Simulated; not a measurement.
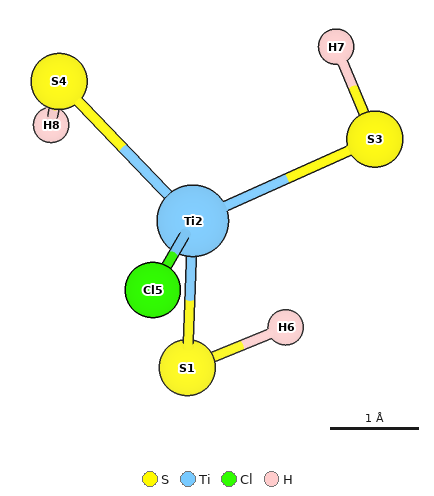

Figure 1. The input geometry (ball-and-stick view, seen at a tilt; atoms are numbered from 1 in the order of the input). Sticks mark near contacts.

**Single-point calculation of TiH3S3Cl**

- system: TiH3S3Cl, SMILES [SH][Ti]([SH])([SH])[Cl]
- method: RKS wB97/def2-SVP

The geometry comes from this level: PBE0-D4/def2-TZVP.

**Input file**
```yaml
crystal:
  periodic: [false, false, false]
  atoms:
    - {symbol: S, position_ang: [-1.619347, 1.359946, -0.222389]}
    - {symbol: Ti, position_ang: [0.459839, 0.478852, 0.038813]}
    - {symbol: S, position_ang: [0.492166, -0.788514, 1.925678]}
    - {symbol: S, position_ang: [0.928939, -0.846406, -1.747610]}
    - {symbol: Cl, position_ang: [1.930027, 2.073552, 0.188830]}
    - {symbol: H, position_ang: [-2.137063, 0.477995, 0.653534]}
    - {symbol: H, position_ang: [0.408507, -1.921758, 1.203261]}
    - {symbol: H, position_ang: [-0.370968, -0.890568, -2.096016]}
basis:
  gaussian: {orbitals: def2-SVP, nuclear_model: gaussian}
hamiltonian: {xc: {name: wB97}}
smearing: {width: 0.1}
```

Run as:
```bash
dft run in.yaml --threads 4 --pin off --events-out ev --progress --plain --max-ram 10444MiB
```

**Output**
```
Error: YAML parse error: error: line 15 column 1: unknown field `smearing`, expected one of crystal, accuracy, basis, kpoints, hamiltonian, magnetization, projection, total_charge, correlation, batch, efield, external_charges, scf, relax, neb, saddle, md, ramp, phonons, dielectric, real_time, elastic, magnetic_configurations, gw, evaluate, workflow, output, checkpoint, execution
  --> <input>:15:1
   |
13 |   gaussian: {orbitals: def2-SVP, nuclear_model: gaussian}
14 | hamiltonian: {xc: {name: wB97}}
15 | smearing: {width: 0.1}
   | ^ unknown field `smearing`, expected one of crystal, accuracy, basis, kpoints, hamiltonian, magnetization, projection, total_charge, correlation, batch, efield, external_charges, scf, relax, neb, saddle, md, ramp, phonons, dielectric, real_time, elastic, magnetic_configurations, gw, evaluate, workflow, output, checkpoint, execution
```

**Outcome**

| quantity | value |
| --- | --- |
| outcome | refused by the program |
| hardware | 4 threads of Arm Neoverse V2, 23 GiB of memory available, shared host |

**Diagnosis**

A setting was made wrong on purpose: key. The program refused the input: “YAML parse error: error: line 15 column 1: unknown field `smearing`, expected one of crystal, accuracy, basis, kpoints, hamiltonian, magnetization, projection, total_charge, correlation, batch, efield, external_charges, scf, relax, neb, saddle, md, ramp, phonons, dielectric, real_time, elastic, …”

Timing: the run behind this (8 atoms in its input) lasted 0.05 s of wall time on 4 threads of Arm Neoverse V2. The machine was shared, and the program was a development build.
